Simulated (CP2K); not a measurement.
# PM6 run of C3H7B3 (nido-2,3,4-C3B3H7)

Aim: the vertical ionisation energy of C3H7B3 (nido-2,3,4-C3B3H7) at PM6, from 2 runs. 

The calculation is run with CP2K 2026.2.

5 further runs of the same task are left out: 1 that didn't finish, 4 set aside as unsound or not needed.

### Step 1. The molecule

C3H7B3: 13 atoms, total charge 0, spin state singlet. The coordinates come from a GFN2-xTB relaxation.

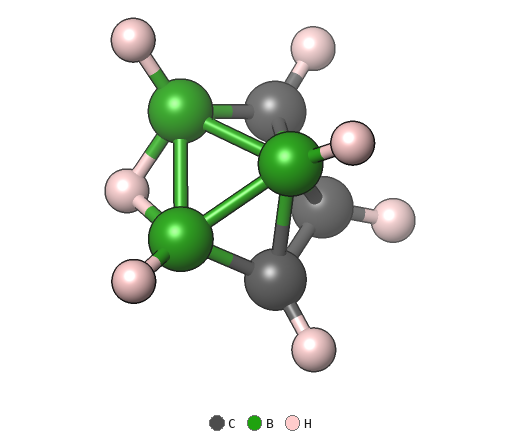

Viewed from a chosen angle; carbon dark grey, boron green, hydrogen pink.

### Step 2. Energy and forces at PM6

Contents of molecule.inp:

```
&GLOBAL
  PROJECT_NAME molecule
  RUN_TYPE ENERGY_FORCE
  PRINT_LEVEL MEDIUM
&END

&FORCE_EVAL
  METHOD QUICKSTEP
  &DFT
    CHARGE 0
    MULTIPLICITY 1
    &QS
      METHOD PM6
      EPS_DEFAULT 1.0E-10
      &SE
        &COULOMB
          CUTOFF [angstrom] 50
          RC_RANGE [angstrom] 0
        &END
        &EXCHANGE
          CUTOFF [angstrom] 50
          RC_RANGE [angstrom] 0
        &END
      &END
    &END
    &POISSON
      PERIODIC NONE
      POISSON_SOLVER ANALYTIC
    &END
    &SCF
      SCF_GUESS ATOMIC
      EPS_SCF 1.0E-06
      MAX_SCF 80
      ADDED_MOS 2
      &DIAGONALIZATION
        ALGORITHM STANDARD
      &END
      &MIXING
        METHOD DIRECT_P_MIXING
        ALPHA 0.4
      &END
    &END
    ! extra output
    &PRINT
      &MOMENTS
        PERIODIC F
        REFERENCE COM
        MAX_MOMENT 1
      &END
      &MO ON
        ENERGIES T
        OCCUPATION_NUMBERS T
        NDIGITS 6
        &EACH
          QS_SCF 0
        &END
        ADD_LAST NUMERIC
      &END
      &HIRSHFELD OFF
      &END
    &END
  &END
  &SUBSYS
    &CELL
      ABC [angstrom] 11.5 12.2 11.2
      PERIODIC NONE
    &END
    &COORD
      C      4.806080     4.921925     5.509690
      C      4.648440     6.070695     6.320440
      B      6.543450     6.403215     4.614090
      B      5.614580     7.196075     5.943500
      B      6.316010     5.582385     6.169430
      C      5.864530     5.032735     4.577370
      H      4.262180     4.002195     5.678450
      H      3.994800     6.012745     7.179000
      H      7.505200     6.703245     4.021000
      H      5.755230     8.197805     6.530300
      H      6.936620     4.989595     6.956280
      H      6.180140     4.146035     4.046000
      H      5.618000     7.328585     4.641770
    &END
  &END
  &PRINT
    &FORCES ON
    &END
  &END
&END
```

Launch:

```bash
$ OMP_NUM_THREADS=1 cp2k.psmp -i molecule.inp > molecule.out 2>&1
```

Log:

```text
CP2K| version string:                                       CP2K version 2026.2
[...]
 GLOBAL| Method name                                                        CP2K
[...]
 GLOBAL| Run type                                                   ENERGY_FORCE
[...]
                             - Atoms:                                         13
[...]
                             - Spherical basis functions:                     31
[...]
 Number of electrons:                                                         28
[...]
     1 P_Mix/Diag. 0.40E+00    0.0     0.67345337       -14.7959126189 -1.48E+01
[...]
    17 DIIS/Diag.  0.21E-06    0.0     0.00000076       -23.0395595222 -3.46E-11
  *** SCF run converged in    17 steps ***
  Core-core repulsion energy [eV]:                           2100.83204013202976
  Core Hamiltonian energy [eV]:                              -955.66502313955027
  Two-electron integral energy [eV]:                        -3544.21063007605289
  Electronic energy [eV]:                                   -2727.77033817757683
  Total energy [eV]:                                         -626.93829804554684
  Atomic reference energy [eV]:                               628.64399165669363
  Heat of formation [kcal/mol]:                                39.33423222285771
[...]
 SE_DIPOLE| Moment [Debye]          0.73855163       1.35361774      -0.29041218
 SE_DIPOLE| Derivative [a.u.]       0.00000000       0.00000000       0.00000000
 ENERGY| Total FORCE_EVAL ( QS ) energy [hartree]            -23.039559522238036
 FORCES| Atomic forces [hartree/bohr]
 FORCES|   Atom     x               y               z               |f|
 FORCES|      1 -1.88314880E-02 -1.55222940E-02 -3.75054625E-03   2.46907503E-02
 FORCES|      2 -1.56012143E-02 -3.36031654E-03  2.21794831E-02   2.73243314E-02
 FORCES|      3  9.16526950E-04 -2.75437679E-03  4.07773687E-03   5.00545214E-03
 FORCES|      4  2.24114113E-03 -3.98221360E-03  2.48855321E-03   5.20323321E-03
 FORCES|      5  2.00394302E-02  1.16859294E-02  7.18977400E-03   2.42864686E-02
 FORCES|      6  7.84231396E-03 -2.40363829E-02 -1.17061608E-02   2.78618699E-02
 FORCES|      7 -4.97781785E-03 -2.69820148E-03 -1.91852169E-03   5.97826792E-03
 FORCES|      8 -3.73504213E-03  9.09612837E-03  4.08774111E-04   9.84160491E-03
 FORCES|      9  6.85591612E-03  5.02146268E-03 -6.41889881E-05   8.49839947E-03
 FORCES|     10  5.39456874E-03  6.06657152E-03  1.82284585E-03   8.32030221E-03
 FORCES|     11  5.32496601E-03 -3.86658504E-03  6.00430702E-03   8.90827961E-03
 FORCES|     12  2.66376685E-03  3.70797053E-03 -8.75828936E-03   9.87685840E-03
 FORCES|     13 -8.13306767E-03  2.06423079E-02 -1.79737670E-02   2.85535981E-02
[...]
```

It took 0.84 s on 1 thread of Intel Xeon 6975P-C (Granite Rapids), shared host; peak memory 0.19 GiB.

### Step 3. The doublet cation, same level

Contents of calc.inp:

```
&GLOBAL
  PROJECT_NAME calc
  RUN_TYPE ENERGY_FORCE
  PRINT_LEVEL MEDIUM
&END GLOBAL
&FORCE_EVAL
  METHOD QS
  &DFT
    CHARGE 1
    MULTIPLICITY 2
    UKS T
    &QS
      METHOD PM6
      EPS_DEFAULT 1.0E-10
      &SE
        &COULOMB
          CUTOFF [angstrom] 50
          RC_RANGE [angstrom] 0
        &END COULOMB
        &EXCHANGE
          CUTOFF [angstrom] 50
          RC_RANGE [angstrom] 0
        &END EXCHANGE
      &END SE
    &END QS
    &POISSON
      PERIODIC NONE
      POISSON_SOLVER ANALYTIC
    &END POISSON
    &SCF
      SCF_GUESS ATOMIC
      EPS_SCF 1.0E-06
      MAX_SCF 150
      ADDED_MOS 4
      &DIAGONALIZATION
        ALGORITHM STANDARD
      &END DIAGONALIZATION
      &MIXING
        METHOD DIRECT_P_MIXING
        ALPHA 0.4
      &END MIXING
    &END SCF
    &PRINT
      &MOMENTS
        PERIODIC F
        REFERENCE COM
        MAX_MOMENT 1
      &END MOMENTS
      &MO ON
        ENERGIES T
        OCCUPATION_NUMBERS T
        NDIGITS 6
        &EACH
          QS_SCF 0
        &END EACH
        ADD_LAST NUMERIC
      &END MO
      &HIRSHFELD OFF
      &END HIRSHFELD
    &END PRINT
  &END DFT
  # atoms, cell and kinds
  &SUBSYS
    &CELL
      ABC 11.5 12.2 11.2
      PERIODIC NONE
    &END CELL
    &COORD
      C      4.806080     4.921925     5.509690
      C      4.648440     6.070695     6.320440
      B      6.543450     6.403215     4.614090
      B      5.614580     7.196075     5.943500
      B      6.316010     5.582385     6.169430
      C      5.864530     5.032735     4.577370
      H      4.262180     4.002195     5.678450
      H      3.994800     6.012745     7.179000
      H      7.505200     6.703245     4.021000
      H      5.755230     8.197805     6.530300
      H      6.936620     4.989595     6.956280
      H      6.180140     4.146035     4.046000
      H      5.618000     7.328585     4.641770
    &END COORD
  &END SUBSYS
  &PRINT
    &FORCES ON
    &END FORCES
  &END PRINT
&END FORCE_EVAL
```

Launch:

```bash
$ OMP_NUM_THREADS=1 cp2k.psmp -i calc.inp -o calc.out
```

Log:

```text
CP2K| version string:                                       CP2K version 2026.2
[...]
 GLOBAL| Method name                                                        CP2K
[...]
 GLOBAL| Run type                                                   ENERGY_FORCE
[...]
                             - Atoms:                                         13
[...]
                             - Spherical basis functions:                     31
[...]
 Number of electrons:                                                         14
[...]
     1 P_Mix/Diag. 0.40E+00    0.0     0.39006234       -14.4715069565 -1.45E+01
[...]
    28 DIIS/Diag.  0.14E-06    0.0     0.00000048       -22.6742728385 -1.41E-11
  *** SCF run converged in    28 steps ***
  Core-core repulsion energy [eV]:                           2100.83204013202976
  Core Hamiltonian energy [eV]:                              -938.11508881743032
  Two-electron integral energy [eV]:                        -3559.43058638044249
  Electronic energy [eV]:                                   -2717.83038200765168
  Total energy [eV]:                                         -616.99834187562180
  Atomic reference energy [eV]:                               628.64399165669363
  Heat of formation [kcal/mol]:                               268.55508508752104
[...]
 SE_DIPOLE| Moment [Debye]         -0.79614591       0.16252041      -0.65743349
 SE_DIPOLE| Derivative [a.u.]       0.00000000       0.00000000       0.00000000
 ENERGY| Total FORCE_EVAL ( QS ) energy [hartree]            -22.674272838461405
 FORCES| Atomic forces [hartree/bohr]
 FORCES|   Atom     x               y               z               |f|
 FORCES|      1 -3.72070219E-02 -1.08701829E-02 -1.89507385E-02   4.31468868E-02
 FORCES|      2  1.03993640E-02 -2.22351205E-02  2.41189855E-02   3.44132652E-02
 FORCES|      3  1.08111536E-02  3.02245977E-03 -5.60610194E-02   5.71738944E-02
 FORCES|      4 -3.58173869E-02  4.31677941E-02  1.13399518E-02   5.72270754E-02
 FORCES|      5  2.03890034E-02 -2.97993920E-02  3.21949379E-02   4.83759161E-02
 FORCES|      6  1.33283966E-02 -2.46990868E-02  1.96222212E-02   3.42450377E-02
 FORCES|      7 -1.43088664E-02 -7.69484601E-03 -5.44557037E-03   1.71350095E-02
 FORCES|      8 -7.91610202E-03  1.25190610E-02  7.00964392E-03   1.63867833E-02
 FORCES|      9  1.09059432E-02  5.83468398E-03  3.71504138E-04   1.23742131E-02
 FORCES|     10  7.97852832E-03  8.10640763E-03  4.32985704E-03   1.21703912E-02
 FORCES|     11  1.30973312E-02  8.72597205E-04  8.66300420E-03   1.57273377E-02
 FORCES|     12  7.28248561E-03 -3.75876092E-04 -1.46422657E-02   1.63576228E-02
 FORCES|     13  1.05717134E-03  2.21515007E-02 -1.25505118E-02   2.54817963E-02
[...]
```

It took 0.88 s on 1 thread of Intel Xeon 6975P-C (Granite Rapids), shared host; peak memory 0.19 GiB.

### Step 4. What came out

At PM6:

| quantity | value |
| --- | --- |
| singlet C3H7B3: total energy | -23.03956 Eh |
| singlet C3H7B3: dipole moment | 1.57 D |
| singlet C3H7B3: HOMO energy | -10.17 eV |
| singlet C3H7B3: LUMO energy | -0.47 eV |
| singlet C3H7B3: HOMO–LUMO gap | 9.70 eV |
| singlet C3H7B3: heat of formation at this unrelaxed shape | 39.3 kcal/mol |
| singlet C3H7B3: largest force on an atom | 1.468 eV/Å |
| doublet cation: total energy | -22.67427 Eh |
| doublet cation: HOMO energy (highest over α and β) | -15.94 eV |
| doublet cation: LUMO energy (lowest over α and β) | -9.71 eV |
| doublet cation: heat of formation at this unrelaxed shape | 268.6 kcal/mol |
| doublet cation: largest force on an atom | 2.943 eV/Å |
| vertical ionisation energy (to the doublet cation) | 9.940 eV |

The vertical ionisation energy comes to 9.94 eV (959 kJ/mol). The largest force (singlet C3H7B3) is 1.47 eV/Å: the shape isn't a stationary point for this species at this level.
